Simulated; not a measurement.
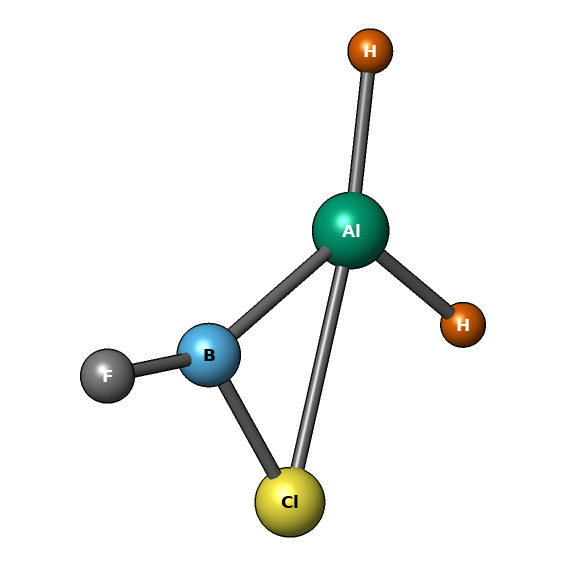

The picture comes from a calculation with the program.

Geometry: a frame of the PBE0-D4/def2-SVP trajectory.

Q: Give the formula.

A: AlBClFH₂, 6 atoms: 1 aluminium, 1 boron, 1 chlorine, 1 fluorine and 2 hydrogen.

Q: How many bonds of each kind are drawn?

A: 2 Al–H, 1 B–F, 1 Al–B, 1 Al–Cl, 1 B–Cl. Sticks follow a distance rule.

Cost: the run behind this (6 atoms in its input) took 9 s (wall time) on 2 threads of Intel Xeon at 2.5 GHz. The host was shared with other jobs. The program was a development build.
